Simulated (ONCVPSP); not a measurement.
# Ca: pseudopotential generation

Calcium (Ca, Z = 20), core [Ne] 3s2, reference valence 3p6 4s1 (an ion of charge +1), valence charge 8. Computed at this level: ONCV potential, LDA (Perdew-Zunger), scalar-relativistic, made with ONCVPSP 4.0.1.

## Input
```
# ATOM AND REFERENCE CONFIGURATION
# atsym  z   nc   nv     iexc    psfile
  Ca 20.00    4    2        3      upf
#
#   n    l    f
    1    0    2.00
    2    0    2.00
    2    1    6.00
    3    0    2.00
    3    1    6.00
    4    0    1.00
#
# PSEUDOPOTENTIAL AND OPTIMIZATION
# lmax
    2
#
#   l,   rc,      ep,       ncon, nbas, qcut
    0    3.25    0.00    3    8    1.70
    1    1.50    0.00    4    7   10.70
    2    3.25    0.04    4    8    3.40
#
# LOCAL POTENTIAL
# lloc, lpopt,  rc(5),   dvloc0
    4    5    1.30    0.00
#
# VANDERBILT-KLEINMAN-BYLANDER PROJECTORs
# l, nproj, debl
    0    2    3.50
    1    2    1.40
    2    3    2.60
#
# MODEL CORE CHARGE
# icmod, fcfact, rcfact
    3    2.00    1.45
#
# LOG DERIVATIVE ANALYSIS
# epsh1, epsh2, depsh
   -3.00    5.00    0.02
#
# OUTPUT GRID
# rlmax, drl
    6.00    0.01
#
# TEST CONFIGURATIONS
# ncnf
    4
# nvcnf
#   n    l    f
    2
    3    1    6.00
    4    0    2.00
#
    2
    3    1    6.00
    4    0    0.00
#
    2
    3    1    6.00
    4    0    1.50
#
    2
    3    1    5.00
    4    0    2.00
#
```

Hardware: 1 CPU thread, shared host.

Run as:
```bash
oncvpsp.x < Ca.dat > Ca.out
```

## Log (extracts)
```
ONCVPSP  (Optimized Norm-Conservinng Vanderbilt PSeudopotential)
scalar-relativistic version 4.0.1

#   n    l    f        energy (Ha)
    1    0    2.00    -1.4498081E+02
    2    0    2.00    -1.5441920E+01
    2    1    6.00    -1.2555907E+01
    3    0    2.00    -1.9769204E+00
    3    1    6.00    -1.2830890E+00
    4    0    1.00    -3.3716067E-01

Reference configufation results
  iterations    26
  all-electron total energy (Ha)   -6.78451533D+02

Begin loop to  construct optimized pseudo wave functions
and semi-local pseudopoentials for all angular momenta

   Wellstate for l =  0  n =  8
     eigenvalue =   3.1628
     asymptotic potential =   3.6628
     half-point radius =  5.6548

Calculating optimized projector #   1

 for l=   0

    Fraction of norm inside rc  0.439198
    Optimizing pswf for qcut=   1.70 a_B^-1,  ecut=   1.44 Ha
    Residual kinetic energy error=  2.53D-03 Ha

    Energy error per electron        Cutoff
         Ha          eV             Ha
         0.01000     0.27211        0.77
         0.00100     0.02721        2.69
         0.00010     0.00272       16.85
         0.00001     0.00027       30.83

Calculating optimized projector #   2

 for l=   0

    Fraction of norm inside rc  0.148626
    Optimizing pswf for qcut=   1.70 a_B^-1,  ecut=   1.44 Ha
    Residual kinetic energy error=  5.67D-01 Ha

    Energy error per electron        Cutoff
         Ha          eV             Ha
         0.01000     0.27211       27.37
         0.00100     0.02721       55.48

   Wellstate for l =  1  n =  4
     eigenvalue =   0.1169
     asymptotic potential =   0.6169
     half-point radius =  3.1385

Calculating optimized projector #   1

 for l=   1

    Fraction of norm inside rc  0.721241
    Optimizing pswf for qcut=  10.70 a_B^-1,  ecut=  57.23 Ha
    Residual kinetic energy error=  2.77D-08 Ha

    Energy error per electron        Cutoff
         Ha          eV             Ha
         0.01000     0.27211       10.57
         0.00100     0.02721       14.91
         0.00010     0.00272       31.54
         0.00001     0.00027       39.12

Calculating optimized projector #   2

 for l=   1

    Fraction of norm inside rc  0.096863
    Optimizing pswf for qcut=  10.70 a_B^-1,  ecut=  57.23 Ha
    Residual kinetic energy error=  3.46D-09 Ha

    Energy error per electron        Cutoff
         Ha          eV             Ha
         0.01000     0.27211        9.37
         0.00100     0.02721       13.31
         0.00010     0.00272       28.83
         0.00001     0.00027       37.81

WARNING wellstate: localized bound state found for n= 3 l= 2
WARNING this state with energy -0.31556462
WARNING will be used for the first projector

   Wellstate for l =  2  n =  7
     eigenvalue =   2.2844
     asymptotic potential =   2.7844
     half-point radius =  5.8445

   Wellstate for l =  2  n =  9
     eigenvalue =   4.8844
     asymptotic potential =   5.3844
     half-point radius =  5.6416

Calculating optimized projector #   1

 for l=   2

    Fraction of norm inside rc  0.879405
    Optimizing pswf for qcut=   3.40 a_B^-1,  ecut=   5.79 Ha
    Residual kinetic energy error=  3.41D-03 Ha

    Energy error per electron        Cutoff
         Ha          eV             Ha
         0.01000     0.27211        5.16
         0.00100     0.02721       12.63
         0.00010     0.00272       22.21
         0.00001     0.00027       29.67

Calculating optimized projector #   2

 for l=   2

    Fraction of norm inside rc  0.195605
    Optimizing pswf for qcut=   3.40 a_B^-1,  ecut=   5.79 Ha
    Residual kinetic energy error=  2.01D-01 Ha

    Energy error per electron        Cutoff
         Ha          eV             Ha
         0.01000     0.27211       27.01
         0.00100     0.02721       31.42
         0.00010     0.00272       46.08
         0.00001     0.00027       72.05

Calculating optimized projector #   3

 for l=   2

    Fraction of norm inside rc  0.142588
    Optimizing pswf for qcut=   3.40 a_B^-1,  ecut=   5.79 Ha
    Residual kinetic energy error=  6.80D-01 Ha

    Energy error per electron        Cutoff
         Ha          eV             Ha
         0.01000     0.27211       36.11
         0.00100     0.02721       42.93
         0.00010     0.00272       60.54
         0.00001     0.00027       98.32

Construct Vanderbilt / Kleinmman-Bylander projectors

B matrix Hermiticity error, ll=   0
   1   2   -3.5056E-05

  Orthonormal projector coefficients  1.0573E+01  7.8221E-01

B matrix Hermiticity error, ll=   1
   1   2    1.0803E-04

  Orthonormal projector coefficients  3.1263E+00  3.8168E-01

B matrix Hermiticity error, ll=   2
   1   2   -4.9986E-05
   1   3   -1.0322E-04
   2   3   -5.9050E-05

  Orthonormal projector coefficients  2.3966E+01  4.8861E+00 -1.4296E+00

Model core correction analysis
  based on d2Exc/dn_idn_j

d2excae - all-electron derivatives

   -3.320705D-02   -5.088709D-03
   -5.085947D-03   -4.448377D-02

d2excps - pseudofunction derivatives with no core correction

   -4.484859D-02   -6.028524D-03
   -6.025737D-03   -4.427575D-02

rms 2nd derivative error    5.859503E-03

rmatch, rhocmatch    0.6926    6.7596

Teter function model core charge with specified parameters

d2excps - pseudofunction derivatives with core correction

   -4.127130D-02   -5.927864D-03
   -5.925114D-03   -4.427225D-02

rms 2nd derivative error    4.076922E-03

Pseudoatom total energy  -21.966634

Diagnostic tests using Vanderbilt-Kleinman-Bylander pseudopotentials
  1 or more projectors used as specified by nproj input data

   l    rcore       rmatch      e in        delta e   norm test  slope test

   0   3.2610995   3.3601135  -0.3371607   0.0000474   0.9987971   1.0002441
run_diag: lschvkbbe ERROR   2   3   0  60  3.16283934E+00  2.79655540E+00
   0   3.2610995   3.3601135   3.1628393  -0.3662839   4.7798850   1.2937971

   1   1.5073862   1.5531537  -1.2830890  -0.0000057   1.0000739   1.0000922
   1   1.5073862   1.5531537   0.1169110   0.0000051   1.0001908   1.0001908

   2   3.2610995   3.3601135  -0.3155646  -0.0000008   0.9999901   0.9999907
run_diag: lschvkbbe ERROR   2   5   2  60  2.28443538E+00  2.56287892E+00
   2   3.2610995   3.3601135   2.2844354   0.2784435   0.1193631   0.0210006
run_diag: lschvkbbe ERROR   3   6   2  60  4.88443537E+00  5.42287891E+00
   2   3.2610995   3.3601135   4.8844354   0.5384435   0.7176740   0.4668765

 Testing for bound ghosts
   n   l    E NL Schr. Eq   E Basis Diag.   E Cutoff

       0                       -0.488553     24.53  WARNING - GHOST(-)
   1   0       -0.337113       -0.336832     24.53

   2   1       -1.283095       -1.282671     97.85

   3   2       -0.315565       -0.315529     41.73

 Testing for highly-localized positive-energy ghosts
       l    <radius>/rc     E Basis Diag.   E Cutoff

       2        0.574817       16.742022     41.73  WARNING - GHOST(+)

       2        0.431847       27.752585     41.73  WARNING - GHOST(+)

       2        0.831247       44.979877     41.73  WARNING - GHOST(+)

Test configuration 0

   n   l     f        eae           eps        diff
   1   0  2.0000 -144.98081085
   2   0  2.0000  -15.44191952
   2   1  6.0000  -12.55590718
   3   0  2.0000   -1.97692044
   3   1  6.0000   -1.28308897   -1.28309465   -5.68D-06
   4   0  1.0000   -0.33716067   -0.33711326    4.74D-05

    Total energies and differences
      AE_ref= -6.78451533D+02  AE_tst= -6.78451533D+02  dif=  0.00D+00
      PS_ref= -2.19666338D+01  PS_tst= -2.19666338D+01  dif=  0.00D+00
      PSP excitation error=  0.00D+00

Test configuration 1

psatom: WARNING lschvkbb convergence error n,l,iter=   1   0  15
ea(ii),et,emin,emax -2.895037E-01 -3.184541E-01 -3.184541E-01 -3.184541E-01
run_config: WARNING for fully non-local PS atom, stg. 1
 WARNING no output for configuration 2

Test configuration 2

   n   l     f        eae           eps        diff
   1   0  2.0000 -145.29404538
   2   0  2.0000  -15.75305771
   2   1  6.0000  -12.86717735
   3   0  2.0000   -2.28096092
   3   1  6.0000   -1.58448998   -1.58282593    1.66D-03

    Total energies and differences
      AE_ref= -6.78451533D+02  AE_tst= -6.78012374D+02  dif=  4.39D-01
      PS_ref= -2.19666338D+01  PS_tst= -2.15273574D+01  dif=  4.39D-01
      PSP excitation error= -1.17D-04

Test configuration 3

psatom: WARNING lschvkbb convergence error n,l,iter=   1   0  29
ea(ii),et,emin,emax -2.831521E-01 -3.114673E-01 -3.114673E-01 -3.114673E-01
run_config: WARNING for fully non-local PS atom, stg. 1
 WARNING no output for configuration 4

Test configuration 4

   n   l     f        eae           eps        diff
   1   0  2.0000 -145.36829215
   2   0  2.0000  -15.80125027
   2   1  6.0000  -12.91922689
   3   0  2.0000   -2.24100186
   3   1  5.0000   -1.53205091   -1.55902183   -2.70D-02
   4   0  2.0000   -0.40497235   -0.40914095   -4.17D-03

    Total energies and differences
      AE_ref= -6.78451533D+02  AE_tst= -6.77415452D+02  dif=  1.04D+00
      PS_ref= -2.19666338D+01  PS_tst= -2.09198286D+01  dif=  1.05D+00
      PSP excitation error= -1.07D-02
```

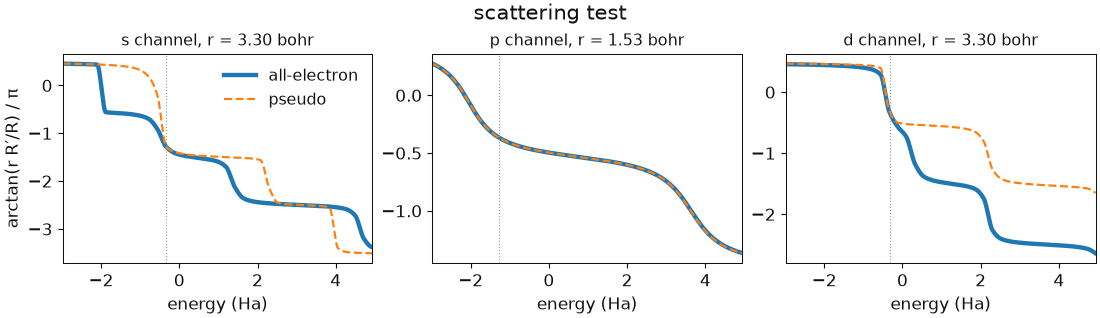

Figure 1. Unwrapped phase arctan(r R′/R) in units of π against energy, all-electron (solid) and pseudo (dashed); the pseudo phase is matched to the all-electron one at the reference energy. Here R(r) is the radial function. A near-vertical step is a level narrower than the spacing of the points behind the curves. The dotted line marks the reference energy of the channel. Not drawn: f: not judged.

- Ghost states: Going away from the reference energies, the phases part by more than π/2 in: s at about 1.4 Ha (above its reference energy, pseudo phase higher); s at about -0.5 Ha (below its reference energy, pseudo phase higher, at the flagged ghost); d at about 0.2 Ha (above its reference energy, pseudo phase higher). Such a step is either a state that only one of the two atoms has or an ordinary level shifted in energy. The separate test gives: GHOST(-) flagged for s at -13.3 eV; no localised positive-energy state flagged (flags above 300 eV left out).
- Range over which the phases agree within 0.05 rad: s: between about -0.4 and -0.2 Ha; p: over the whole range drawn; d: between about -0.3 and -0.3 Ha.

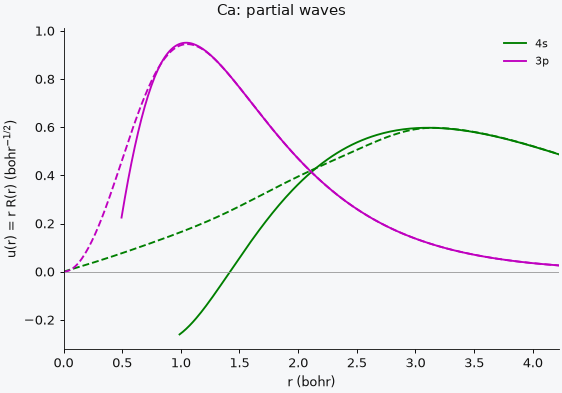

Figure 2. Pseudo-waves (dashed) against the all-electron radial functions (solid). The innermost oscillations of some all-electron curves aren't drawn. Reference configuration 3p6 4s1.

- Matching radii: 4s at 3.25 bohr; 3p at 1.50 bohr. The curves merge smoothly, so the plot gives these only roughly.
- Nodes of the pseudo-waves: 4s has no node; 3p has no node. The potential isn't sound: its ghost test gives GHOST(-) flagged for s at -13.3 eV; no localised positive-energy state flagged (flags above 300 eV left out).

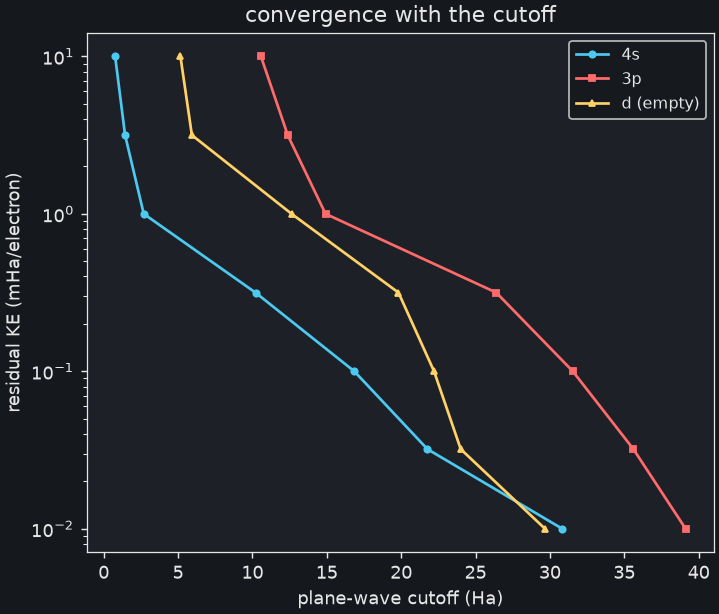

Figure 3. Residual kinetic energy of the pseudo-waves (the first of each channel, and further valence shells) beyond the plane-wave cutoff, as the generator prints it.

- Cutoffs for 1 mHa per electron: 3p: 15 Ha; d (empty): 13 Ha; 4s: 2.7 Ha.
- Hardest wave at 1 mHa per electron: 3p, with rc = 1.50 bohr and qcut = 10.7 1/bohr. The optimisation minimises, but can't always remove, the kinetic energy above qcut²/2 = 57.2 Ha, and a larger rc would as a rule soften the wave at some cost in transferability.
- Cutoffs for the occupied states: 15 Ha for 1 mHa and 32 Ha for 0.1 mHa per electron. The first is set by 3p.

## Key numbers

- outcome: generated, with a ghost state
- cutoffs needed: 15 Ha and 32 Ha (the cutoffs at which the residual kinetic energy of the hardest occupied pseudo-wave falls to 1 and 0.1 mHa per electron)
- ghost test: GHOST(-) flagged for s at -13.3 eV; no localised positive-energy state flagged (flags above 300 eV left out)
- configuration tests: 2 of 4 tests not solved
- rms error of d²Exc/dni dnj: 5.86 mHa without and 4.08 mHa with the model core
- largest excitation error among the tests solved: -291 meV (all-electron minus pseudo) for 3p5 4s2
- range over which the phases arctan(r R′/R) at the test radius agree within 0.05 rad (a looser test near the poles than one of phase shifts): s: between about -0.4 and -0.2 Ha; p: over the whole range computed; d: between about -0.3 and -0.3 Ha; f: not judged, local potential alone
- wall time: 3 s

## Remarks

The potential has a bound ghost state, so it can't be used as it stands. Warnings of the program, in the generation or the tests: wellstate: localized bound state found for n= 3 l= 2; psatom: WARNING lschvkbb convergence error n,l,iter= 1 0 15.
